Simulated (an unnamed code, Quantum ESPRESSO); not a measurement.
# 1T-HfSSe, 1 layer: the energy at a withheld member of a series

**Set-up.** Quantum ESPRESSO 7.5, PBE, GBRV ultrasoft. Cell and atoms are first relaxed; each strained cell is then held and the atoms relax in it. A periodic run with 15 Å of vacuum in the starting cell and a dipole correction gives the vacuum levels, and bands follow along a path. The series steps biaxial strain. Energies count from the lowest.

| biaxial strain | energy (eV) |
| --- | --- |
| -4 % | 0.1109 |
| -3 % | 0.0601 |
| -2 % | 0.0254 |
| -1 % | 0.0057 |
| 0 % | 0.0000 |
| 1 % | 0.0075 |
| 2 % | 0.0272 |
| 3 % | 0.0585 |

One more run was made and is withheld. What is the energy at 4 %?

**Worked estimate.** The rows at 2 % and 3 % give a slope of (0.0585 − (0.0272))/(3 − (2)) = 0.0313, so a straight line gives 0.0898 eV. A parabola through these and the row at 1 % gives 0.1014 eV.

**The withheld run.** 0.1007 eV. The line misses by −0.0109 and the parabola by +0.0007 eV. The parabola does better.

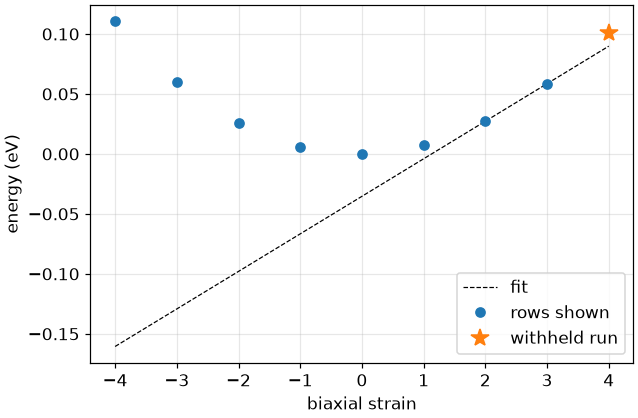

The rows shown, the fit and the withheld run.

**Limits.** Semilocal gaps are too small; the 1×1 cell can't ripple over many cells under compression as a free sheet would. No spin-orbit coupling.

Measured cost of this study's runs, whether or not they are used above (PBE, HfSeS, 3 atoms), all on 4 MPI ranks of Arm Neoverse V1, shared host:

| program | run | k-mesh | cutoff | runs | wall time |
| --- | --- | --- | --- | --- | --- |
| Quantum ESPRESSO's pw.x | relaxation of atoms | 12×12×1 | 50 Ry | 9 | 31 s to 2.9 min each |
| Quantum ESPRESSO's pw.x | SCF | 12×12×1 | 40 Ry | 9 | 58 to 72 s each |
| Quantum ESPRESSO's pp.x | post-processing | – | – | 9 | 1.3 to 1.4 s each |
| Quantum ESPRESSO's pw.x | bands at fixed density | – | 40 Ry | 9 | 28 to 29 s each |

Each time is that of one step. Some steps read the files of earlier runs, which need not all be listed here.
